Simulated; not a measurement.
# W2C(OH)2 MXene monolayer in a perpendicular field

Wanted: the out-of-plane response of the W2C(OH)2 MXene monolayer. A positive field points along +c.

Main program and level: unnamed code; plane-wave DFT, PBE-D3(BJ), built-in PAW (set soft_1); PAW set soft_1.

## (1) The starting structure

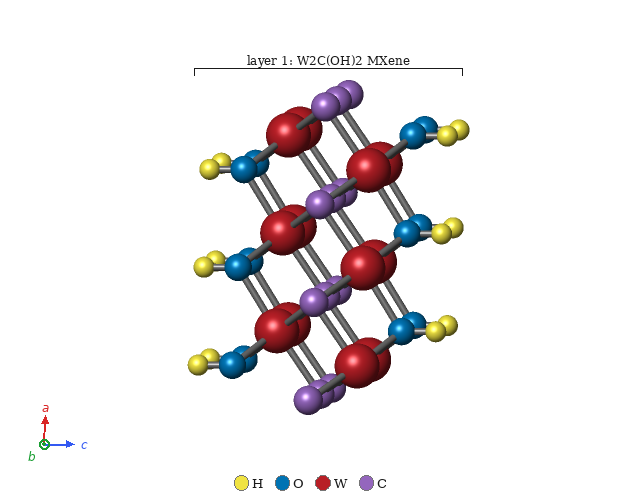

The cell as given, from the side, with the c axis across the page (hydrogen yellow, oxygen blue, tungsten red, carbon purple). 3×2×1 cells are drawn. Some periodic images of atoms are drawn too.

The cell holds 7 atoms: 2 H, 2 O, 2 W and 1 C. Cell: a = 3.125 Å, b = 3.125 Å, c = 44.244 Å, α = 90.0°, β = 90.0°, γ = 120.0°. Vacuum lies along c.

As a file:

```cif
data_structure
_symmetry_space_group_name_H-M 'P 1'
_symmetry_Int_Tables_number 1
_cell_length_a 3.1254
_cell_length_b 3.1254
_cell_length_c 44.2444
_cell_angle_alpha 90.000
_cell_angle_beta 90.000
_cell_angle_gamma 120.000
_cell_volume 374.28
loop_
_atom_site_label
_atom_site_type_symbol
_atom_site_fract_x
_atom_site_fract_y
_atom_site_fract_z
_atom_site_occupancy
H1 H 0.33333 0.66667 0.42491 1
O2 O 0.33333 0.66667 0.44706 1
W3 W 0.66667 0.33333 0.47213 1
C4 C 0.00000 0.00000 0.50000 1
W5 W 0.33333 0.66667 0.52787 1
O6 O 0.66667 0.33333 0.55294 1
H7 H 0.66667 0.33333 0.57509 1
```

## (2) Relaxing the slab

The starting cell is a guess, so the in-plane lattice and the atoms are relaxed first, with the slab cut off from its images along the normal.

input.yaml

```yaml
crystal:
  lattice:
    - [3.125408, 0.0, 0.0]
    - [-1.562704, 2.7066827252, 0.0]
    - [0.0, 0.0, 44.2443915817]
  atoms:
    - { symbol: H, position: [0.3333333333, 0.6666666667, 0.4249126122] }
    - { symbol: O, position: [0.3333333333, 0.6666666667, 0.4470623121] }
    - { symbol: W, position: [0.6666666667, 0.3333333333, 0.4721274791] }
    - { symbol: C, position: [0.0, 0.0, 0.5] }
    - { symbol: W, position: [0.3333333333, 0.6666666667, 0.5278725209] }
    - { symbol: O, position: [0.6666666667, 0.3333333333, 0.5529376879] }
    - { symbol: H, position: [0.6666666667, 0.3333333333, 0.5750873878] }
  periodic: [true, true, false]
kpoints:
  mp_grid: { grid: [12, 12, 1] }
hamiltonian:
  xc: pbe
  dispersion: d3bj
  pseudopotentials: { kind: paw, paw: { folder: soft_1 } }
scf:
  occupations: { method: fermi_dirac, width: 0.05 }
  convergence: { dr2_threshold: 1.0e-09 }
relax:
  f_tol: 0.004
  max_steps: 90
  cell: {}
output:
  write_potential: true
  write_density: true
  volumetric_format: npy
```

Started as:

```sh
> dft run input.yaml --threads 2 --pin off --max-ram 3072MiB --backend cpu --events-out ev --progress --plain --runs-dir out
```

Numbers of over 12 decimals in the logs are rounded to 6 here.

Log:

```text
Warning: relax.cell: scf.convergence.dr2_threshold = 1e-9 eV is looser than the 2.52674951516e-10 eV advised for a relaxation that steers and ends on the stress (1e-10 eV for each atom of the cell: 7, times the square of relax.cell.stress_2d_tol = 0.05 N/m over 16.6 Å (the atoms' height at the walk's start and 5 Å past either face), 3.004e-2 GPa, over a crystal's default 0.05). What an SCF threshold leaves in a stress goes as its square root, and in the free energy as the threshold itself, and one threshold admits the most on a small cell: [figures from the program's tests cut] Set scf.convergence.dr2_threshold to 2.52674951516e-10 eV or tighter. [rest of the remark cut]
Engine: dft, aarch64-unknown-linux-gnu
Pseudopotentials: kind: paw
Pseudopotential: H, paw, valence charge 1, recommended cutoff 420 eV (normal), soft_1/H.paw
Pseudopotential: O, paw, valence charge 6, recommended cutoff 420 eV (normal), soft_1/O.paw
Pseudopotential: W, paw, valence charge 14, recommended cutoff 420 eV (normal), soft_1/W.paw
Pseudopotential: C, paw, valence charge 4, recommended cutoff 420 eV (normal), soft_1/C.paw
Functional definition: PBE
  parameter kappa = 0.804
  parameter beta = 0.066725
  exchange = pbe_x(kappa = kappa, mu = beta*pi^2/3)
  correlation = pbe_c(beta = beta)
Crystal: 7 atoms, lattice volume = 374.285 Å³
Basis set: ecut = 420 eV, 7251 PW (Γ), exchange–correlation on 48×48×600 points (8 copies of the dense FFT grid, shifted against one another)
Bands: 30, of which v1, the nominal top of the filled ones, is band 23 counted from 1 (22 counted from 0)
Symmetry: 12 space group operations
Space group: P-3m1 (ITA 164), of the structure as read, at distance tolerance 7.2e-5 Å
k-points: 19 of 144
Non-local potential: H, projectors of the file, l = 0: 2, l = 1: 1
Non-local potential: O, projectors of the file, l = 0: 2, l = 1: 2, l = 2: 1
Non-local potential: W, projectors of the file, l = 0: 3, l = 1: 2, l = 2: 2, l = 3: 1
Non-local potential: C, projectors of the file, l = 0: 2, l = 1: 2, l = 2: 1
PAW form: soft (Blöchl's): semilocal exchange-correlation on the pseudo side does not see the compensation charge
PAW one-centre angular grid: H, 110 points (default); XC on 64 Gauss nodes
PAW one-centre angular grid: O, 110 points (default); XC on 64 Gauss nodes
PAW one-centre angular grid: W, 590 points (default); XC on 64 Gauss nodes
PAW one-centre angular grid: C, 110 points (default); XC on 64 Gauss nodes
Initial density: superposition of atomic densities (neutral atoms: chi_scale 0, normalization atom)
Initial wavefunctions: pseudopotential atomic-orbital guess
Functional: x = pbe(κ = 0.804, μ = 0.219515), c = pbe(β = 0.066725)
SCF iter   1: F=—  HF=-22192.431858 eV  |F-HF|=—  |Δ(HF+E_count)|=         —  Δρ=6.03e-2  dr2=2.41e1  ethr=3.10e-3  ⟨swp⟩=17.1  Hψ=4550  notcnv=0
preconditioner: auto → LDOS  [metal: Δε(μ)=0.050 eV  Ē_g=10.132 eV  σ=0.050 eV  W_gap=0.24  n_scr=26 (ndim 8)  ℏωp=9.8 eV  f_vac=0.791  D(μ)=3.81/eV (n_scr^D=18)  β→1.0]
SCF iter   2: F=—  HF=-22198.766302 eV  |F-HF|=—  |Δ(HF+E_count)|=    6.33e0  Δρ=7.38e-2  dr2=8.09e2  ethr=3.10e-3  ⟨swp⟩=12.1  Hψ=8261  notcnv=0  defer=7  recentre
automatic band count: the SCF goes on with 37 bands, as 30 were too few: the levels above may hold too much charge
SCF iter   3: F=—  HF=-22188.798429 eV  |F-HF|=—  |Δ(HF+E_count)|=    9.97e0  Δρ=3.17e-2  dr2=8.48e0  ethr=3.10e-3  ⟨swp⟩=8.5  Hψ=2986  notcnv=0  defer=125
SCF iter   4: F=—  HF=-22187.570767 eV  |F-HF|=—  |Δ(HF+E_count)|=    1.23e0  Δρ=7.99e-3  dr2=1.88e0  ethr=3.10e-3  ⟨swp⟩=9.6  Hψ=2402  notcnv=0  defer=119
SCF iter   5: F=—  HF=-22187.812344 eV  |F-HF|=—  |Δ(HF+E_count)|=   2.42e-1  Δρ=2.37e-3  dr2=1.23e0  ethr=3.10e-3  ⟨swp⟩=7.1  Hψ=1585  notcnv=0  defer=96
SCF iter   6: F=—  HF=-22187.577193 eV  |F-HF|=—  |Δ(HF+E_count)|=   2.35e-1  Δρ=1.70e-3  dr2=8.74e-1  ethr=2.68e-3  ⟨swp⟩=4.6  Hψ=887  notcnv=0  defer=78
SCF iter   7: F=—  HF=-22187.132303 eV  |F-HF|=—  |Δ(HF+E_count)|=   4.45e-1  Δρ=1.12e-3  dr2=1.96e-1  ethr=1.90e-3  ⟨swp⟩=6.8  Hψ=1375  notcnv=0  defer=98
SCF iter   8: F=—  HF=-22187.010440 eV  |F-HF|=—  |Δ(HF+E_count)|=   1.22e-1  Δρ=1.23e-3  dr2=2.03e-2  ethr=4.26e-4  ⟨swp⟩=6.6  Hψ=1400  notcnv=0  defer=105
SCF iter   9: F=—  HF=-22197.947860 eV  |F-HF|=—  |Δ(HF+E_count)|=    1.09e1  Δρ=4.11e-2  dr2=1.78e3  ethr=4.42e-5  ⟨swp⟩=10.9  Hψ=3643  notcnv=1  defer=82  recentre
SCF iter  10: F=—  HF=-22187.014090 eV  |F-HF|=—  |Δ(HF+E_count)|=    1.09e1  Δρ=7.86e-4  dr2=1.34e-2  ethr=4.42e-5  ⟨swp⟩=7.5  Hψ=1963  notcnv=0  defer=112
SCF iter  11: F=—  HF=-22187.070267 eV  |F-HF|=—  |Δ(HF+E_count)|=   5.62e-2  Δρ=3.65e-4  dr2=7.83e-2  ethr=2.90e-5  ⟨swp⟩=6.8  Hψ=1670  notcnv=0  defer=110  recentre
SCF iter  12: F=—  HF=-22187.043252 eV  |F-HF|=—  |Δ(HF+E_count)|=   2.70e-2  Δρ=3.94e-4  dr2=4.30e-2  ethr=2.90e-5  ⟨swp⟩=3.9  Hψ=1109  notcnv=0  defer=104
SCF iter  13: F=—  HF=-22187.057997 eV  |F-HF|=—  |Δ(HF+E_count)|=   1.47e-2  Δρ=2.94e-4  dr2=6.37e-2  ethr=2.90e-5  ⟨swp⟩=2.8  Hψ=783  notcnv=0  defer=98
SCF iter  14: F=—  HF=-22187.056544 eV  |F-HF|=—  |Δ(HF+E_count)|=   1.45e-3  Δρ=2.36e-4  dr2=6.17e-2  ethr=2.90e-5  ⟨swp⟩=2.6  Hψ=733  notcnv=0  defer=98
SCF iter  15: F=—  HF=-22187.055408 eV  |F-HF|=—  |Δ(HF+E_count)|=   1.14e-3  Δρ=2.34e-4  dr2=6.06e-2  ethr=2.90e-5  ⟨swp⟩=2.2  Hψ=647  notcnv=0  defer=93
SCF iter  16: F=—  HF=-22187.055794 eV  |F-HF|=—  |Δ(HF+E_count)|=   3.86e-4  Δρ=2.39e-4  dr2=6.13e-2  ethr=2.90e-5  ⟨swp⟩=1.7  Hψ=648  notcnv=0  defer=92
SCF iter  17: F=—  HF=-22187.052055 eV  |F-HF|=—  |Δ(HF+E_count)|=   3.74e-3  Δρ=2.12e-4  dr2=5.33e-2  ethr=2.90e-5  ⟨swp⟩=2.5  Hψ=681  notcnv=0  defer=93
SCF iter  18: F=—  HF=-22187.045814 eV  |F-HF|=—  |Δ(HF+E_count)|=   6.24e-3  Δρ=4.76e-4  dr2=4.37e-2  ethr=2.90e-5  ⟨swp⟩=3.4  Hψ=736  notcnv=0  defer=103
SCF iter  19: F=—  HF=-22187.036023 eV  |F-HF|=—  |Δ(HF+E_count)|=   9.79e-3  Δρ=5.13e-4  dr2=3.35e-2  ethr=2.90e-5  ⟨swp⟩=3.7  Hψ=803  notcnv=0  defer=112
SCF iter  20: F=—  HF=-22187.016722 eV  |F-HF|=—  |Δ(HF+E_count)|=   1.93e-2  Δρ=6.08e-4  dr2=1.09e-2  ethr=2.90e-5  ⟨swp⟩=4.9  Hψ=1172  notcnv=0  defer=110
SCF iter  21: F=—  HF=-22187.011314 eV  |F-HF|=—  |Δ(HF+E_count)|=   5.41e-3  Δρ=2.56e-4  dr2=2.15e-3  ethr=2.37e-5  ⟨swp⟩=5.0  Hψ=1168  notcnv=0  defer=112
SCF iter  22: F=—  HF=-22187.011461 eV  |F-HF|=—  |Δ(HF+E_count)|=   1.46e-4  Δρ=1.48e-4  dr2=2.51e-4  ethr=4.68e-6  ⟨swp⟩=4.3  Hψ=1075  notcnv=0  defer=103
[...]
relax step   5: F+E_penalty+E_count = -22188.33323954 eV  Δ(F+E_penalty+E_count) = -7.524e-2 eV  max|allowed force component| = 3.976e-1 eV/Å  Δτ_max = 0.0462 Å  P = -2.403 N/m  Ω = 325.355 Å³  energy of the carried Pulay correction = +2.365e-2 eV  fix = [c, alpha, beta]  reactions: c -0.000 N/m  (11 SCF iters, accepted)
relax step   6: F+E_penalty+E_count = -22188.34528164 eV  Δ(F+E_penalty+E_count) = -1.204e-2 eV  max|allowed force component| = 7.261e-1 eV/Å  Δτ_max = 0.0270 Å  P = +2.092 N/m  Ω = 317.424 Å³  energy of the carried Pulay correction = +2.780e-2 eV  fix = [c, alpha, beta]  reactions: c +0.000 N/m  (11 SCF iters, accepted)
relax step   7: F+E_penalty+E_count = -22188.35906674 eV  Δ(F+E_penalty+E_count) = -1.379e-2 eV  max|allowed force component| = 2.461e-2 eV/Å  Δτ_max = 0.0199 Å  P = -0.210 N/m  Ω = 319.786 Å³  energy of the carried Pulay correction = +2.656e-2 eV  fix = [c, alpha, beta]  reactions: c -0.000 N/m  (10 SCF iters, accepted)
relax step   8: F+E_penalty+E_count = -22188.35923779 eV  Δ(F+E_penalty+E_count) = -1.711e-4 eV  max|allowed force component| = 2.214e-2 eV/Å  Δτ_max = 0.0047 Å  P = +0.254 N/m  Ω = 319.539 Å³  energy of the carried Pulay correction = +2.669e-2 eV  fix = [c, alpha, beta]  reactions: c +0.000 N/m  (8 SCF iters, accepted)
relax step   9: F+E_penalty+E_count = -22188.35916754 eV  Δ(F+E_penalty+E_count) = +7.025e-5 eV  max|allowed force component| = 1.818e-3 eV/Å  Δτ_max = 0.0010 Å  P = -0.006 N/m  Ω = 319.810 Å³  energy of the carried Pulay correction = +2.654e-2 eV  fix = [c, alpha, beta]  reactions: c -0.000 N/m  (7 SCF iters, accepted)
relax step  10: F+E_penalty+E_count = -22188.34759028 eV  Δ(F+E_penalty+E_count) = +1.158e-2 eV  max|allowed force component| = 2.706e-3 eV/Å  Δτ_max = 0.0000 Å  P = -0.315 N/m  Ω = 319.810 Å³  fix = [c, alpha, beta]  reactions: c -0.000 N/m  stress off target by 3.15e-1 N/m on what of the cell is left free  SCF on the basis re-selected at this cell (its energy is not comparable with the rows above)  (6 SCF iters)
relax step  11: F+E_penalty+E_count = -22188.34802705 eV  Δ(F+E_penalty+E_count) = -4.368e-4 eV  max|allowed force component| = 4.364e-3 eV/Å  Δτ_max = 0.0018 Å  P = -0.058 N/m  Ω = 319.269 Å³  energy of the carried Pulay correction = +2.804e-4 eV  fix = [c, alpha, beta]  reactions: c -0.000 N/m  (7 SCF iters, accepted)
relax step  12: F+E_penalty+E_count = -22188.34816563 eV  Δ(F+E_penalty+E_count) = -1.386e-4 eV  max|allowed force component| = 6.269e-4 eV/Å  Δτ_max = 0.0018 Å  P = -0.005 N/m  Ω = 319.045 Å³  energy of the carried Pulay correction = +3.964e-4 eV  fix = [c, alpha, beta]  reactions: c -0.000 N/m  (7 SCF iters, accepted)
iter 1 solved again at ethr=6.36e-8 eV; its pass at ethr=3.10e-3 eV (dr2=2.93e-5 eV) is discarded
SCF iter   1: F=—  HF=-22188.347750 eV  |F-HF|=—  |Δ(HF+E_count)|=         —  Δρ=7.09e-6  dr2=2.48e-8  ethr=6.36e-8  ⟨swp⟩=7.4  Hψ=8983  notcnv=0  defer=3
preconditioner: auto → LDOS  [metal: Δε(μ)=0.016 eV  Ē_g=12.441 eV  σ=0.050 eV  W_gap=0.08  n_scr=26 (ndim 8)  ℏωp=11.4 eV  f_vac=0.772  D(μ)=4.17/eV (n_scr^D=20)  β→1.0]
SCF iter   2: F=—  HF=-22188.347776 eV  |F-HF|=—  |Δ(HF+E_count)|=   2.56e-5  Δρ=1.51e-6  dr2=6.44e-9  ethr=5.39e-11  ⟨swp⟩=5.4  Hψ=2238  notcnv=0  defer=2
iter 3 met the thresholds in force, and the SCF goes on: an eigenvalue changes by 1.38 meV, over its tolerance of 1.08 meV (output.eigenvalues, Limitations)
SCF iter   3: F=-22188.347776 eV  HF=-22188.347776 eV  |F-HF|=4.77e-9  |Δ(HF+E_count)|=   5.12e-9  Δρ=3.29e-7  dr2=3.50e-10  ethr=2.17e-12  ⟨swp⟩=21.5  Hψ=7171  notcnv=0
SCF iter   4: F=-22188.347776 eV  HF=-22188.347776 eV  |F-HF|=8.04e-10  |Δ(HF+E_count)|=   4.33e-9  Δρ=1.07e-7  dr2=4.06e-11  ethr=1.00e-12  ⟨swp⟩=11.2  Hψ=5116  notcnv=0
SCF 13 converged in 4 iterations: F = -22188.347776 eV  dr2 = 4.06e-11
relax step  13: F+E_penalty+E_count = -22188.34777569 eV  Δ(F+E_penalty+E_count) = +3.899e-4 eV  max|allowed force component| = 6.154e-4 eV/Å  Δτ_max = 0.0000 Å  P = -0.012 N/m  Ω = 319.045 Å³  fix = [c, alpha, beta]  reactions: c -0.000 N/m  stress off target by 1.18e-2 N/m on what of the cell is left free  SCF on the basis re-selected at this cell (its energy is not comparable with the rows above)  (4 SCF iters)
basis re-selected at this cell: Δ(F+E_penalty+E_count) = +3.899e-4 eV, ΔP = -0.007 N/m vs the last step (what re-selecting the basis moved, of the pressure what is left beyond the Pulay correction that the steps carried, after the strain that the cell walked since its last selection, with what the two solves' SCF thresholds leave and, on support functions, any second-order correction that the steps lacked; it is no m [...]
SCF converged after 4 iterations
an eigenvalue changed by more than its tolerance at an iteration that met the thresholds in force, so the SCF went on 1 time: the last check found none over its tolerance
Free energy (F): -22188.347776 eV
Harris-Foulkes:  -22188.347776 eV  (|F-HF|=8.04e-10)
Internal energy: -22188.314144 eV  (E = F + TS)
E sigma→0 (E₀):  -22188.330960 eV
Entropy (-TS):   -0.033631 eV (-4.804 meV/atom)
Fermi energy:    -2.485466 eV
--- Per-component energies (eV) ---
  E_band       = -1142.605008
  E_kinetic    = 1299.687464
  E_local      = -234078.998656  (includes V_loc(G=0)·N_el)
  E_nonlocal   = 79.978227
  E_hartree    = 116351.097114
  E_xc         = -742.409964
  E_vxc        = -725.306026  (∫ρ·V_xc dr)
  E_paw        = -17582.436153  (= ΣΔE_a)
  E_vpaw       = -420.160081  (= ΣTr[D̂ρ^β])
  E_aug_tail   = 0.000005  (compensation charges beyond the density's cutoff)
  E_ewald      = 112486.186082
  E_disp       = -1.418263  (pairwise vdW)
  E_smearing   = -0.033631  (= −TS)
  E_closure    = -0.000000  (closes the sum)
  Σ components = -22188.347776   (vs F -22188.347776, Δ=0.00e0)
--- Forces (eV/Å), atoms counted from 1 ---
  atom   1  H     -0.00000000     0.00000000    -0.00022874
  atom   2  O      0.00000000     0.00000000    -0.00001301
  atom   3  W      0.00000000     0.00000000    -0.00061536
  atom   4  C      0.00000000    -0.00000000     0.00000000
  atom   5  W      0.00000000    -0.00000000     0.00061536
  atom   6  O      0.00000000    -0.00000000     0.00001301
  atom   7  H      0.00000000    -0.00000000     0.00022874
  max |Σ_I F_I| component: 4.63e-18 eV/Å
--- 2D stress c σ (N/m, compression-positive) ---
       -0.011757      -0.000000       0.000000
       -0.000000      -0.011757      -0.000000
        0.000000      -0.000000      -0.000000
  P = ½ c Tr σ = -0.0118 N/m
--- Band table (eV; the first three rows and the last of 19) ---
  k-point 0: bands = [... 19 lower, -5.7022, -5.7022, -3.9413, -3.9413, -2.5236, -2.5214, -2.1606, -2.0983, ... 10 higher]
  k-point 1: bands = [... 19 lower, -6.0441, -5.8383, -4.2180, -3.7479, -2.6512, -2.4152, -2.1545, -2.0844, ... 10 higher]
  k-point 2: bands = [... 19 lower, -6.0818, -6.0127, -4.6311, -3.1881, -2.9401, -2.5638, -1.8454, -1.7309, ... 10 higher]
  k-point 18: bands = [... 19 lower, -8.4233, -3.5432, -2.7160, -2.7160, -2.3077, -1.0814, -1.0814, 0.7285, ... 10 higher]
  the weakly bound empty levels are not read free of the cell's end (no_gap_told)
--- Relaxed structure (11 steps of the walk, 11 accepted, 2 SCFs on fresh bases) ---
  F+E_penalty+E_count = -22188.34777569 eV   max|allowed force component| = 6.154e-4 eV/Å   (the final SCF, on the basis selected at the relaxed cell)
  cell:  # Å, volume = 319.0452 Å³
    - [2.885571, 0.0, 0]
    - [-1.442785, 2.498977, 0]
    - [0, 0, 44.2443915817]
  atoms:
    - { symbol: H, position: [0.333333, 0.666667, 0.413415] }
    - { symbol: O, position: [0.333333, 0.666667, 0.435692] }
    - { symbol: W, position: [0.666667, 0.333333, 0.469272] }
    - { symbol: C, position: [0, 0, 0.5] }
    - { symbol: W, position: [0.333333, 0.666667, 0.530728] }
    - { symbol: O, position: [0.666667, 0.333333, 0.564308] }
    - { symbol: H, position: [0.666667, 0.333333, 0.586585] }
```

Wall time 2 min (2 threads of Arm Neoverse V1, shared host); peak memory 0.71 GiB.

The steps of the relaxation:

```csv
step,energy less that of the first step (eV),largest force component (eV/Å),volume (Å³)
1,0.0000,3.9525,374.28
2,-0.9642,0.9355,358.10
3,-1.1923,0.9171,340.44
4,-1.2467,1.1190,323.22
5,-1.3219,0.3976,325.36
6,-1.3340,0.7261,317.42
7,-1.3478,0.0246,319.79
8,-1.3479,0.0221,319.54
9,-1.3479,0.0018,319.81
10*,-1.3363,0.0027,319.81
11,-1.3367,0.0044,319.27
12,-1.3369,0.0006,319.05
13*,-1.3365,0.0006,319.05
```

Relaxation steps marked * repeat the geometry before them on a plane-wave basis chosen anew for their cell, so energy and pressure can jump there.

The run keeps the 12 symmetry operations that it works with, so distortions that break them were not tested.

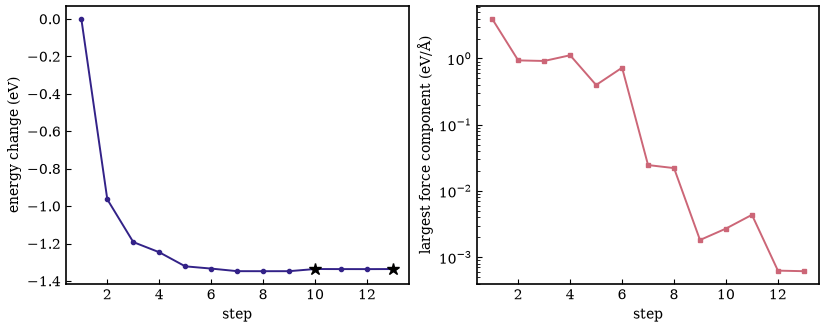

Energy and largest force along the relaxation. Stars mark steps on a basis chosen anew.

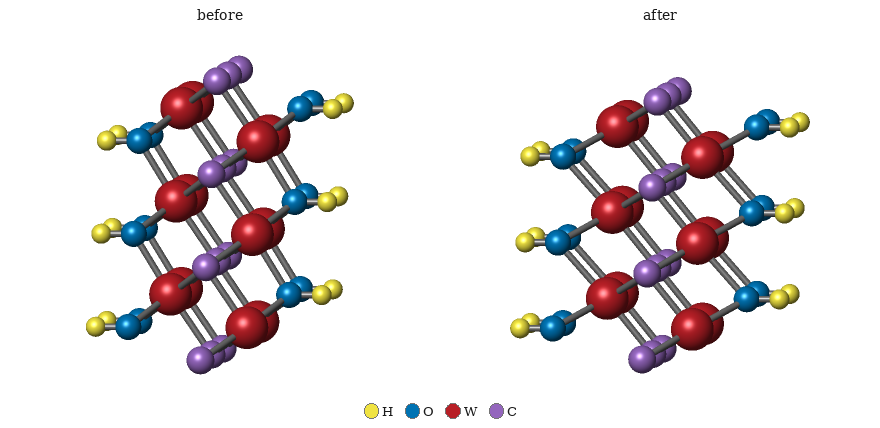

Before and after, at one scale.

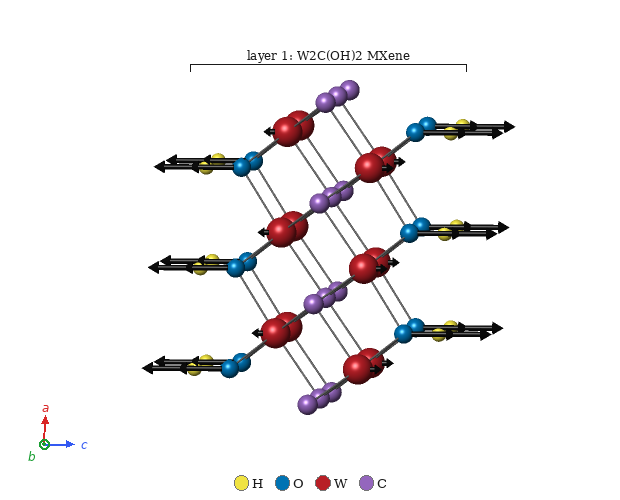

Displacements in the relaxation, exaggerated, measured against the changing cell; the longest in the cell stands for 0.51 Å. 3×2×1 cells are drawn. Some periodic images of atoms are drawn too.

```csv
cell as run,before,after,change
a (Å),3.125,2.886,-7.7 %
b (Å),3.125,2.886,-7.7 %
```

The atoms that moved most (Å, along periodic axes as changes of fractional coordinates times the final cell, across vacuum about the mean position):

| atom | dx | dy | dz | length |
| --- | --- | --- | --- | --- |
| H1 | 0.000 | 0.000 | -0.509 | 0.509 |
| H7 | 0.000 | 0.000 | 0.509 | 0.509 |
| O6 | 0.000 | 0.000 | 0.503 | 0.503 |
| O2 | 0.000 | 0.000 | -0.503 | 0.503 |
| W5 | 0.000 | 0.000 | 0.126 | 0.126 |
| W3 | 0.000 | 0.000 | -0.126 | 0.126 |

Numbers from this step:

| Property | Result |
| --- | --- |
| energy at zero smearing | -22188.3310 eV |

The lattice constant a goes from 3.125 to 2.886 Å.

(Continued in part 2 of 2.)

[Logs are printed without paths, hosts, clocks, repeated set-up lines and the standing remarks that a program may print on its own settings, such as how far it seeks lower states.]

[Hosts, paths, dates, database ids (printed as entryN), source tags and the programs' standing remarks are cut or masked in the printed files.]

[Maps of the electrostatic potential energy from the program leave out the sawtooth potential of an applied field or a dipole correction, so their vacuum need not be flat; planar profiles and work functions include it.]
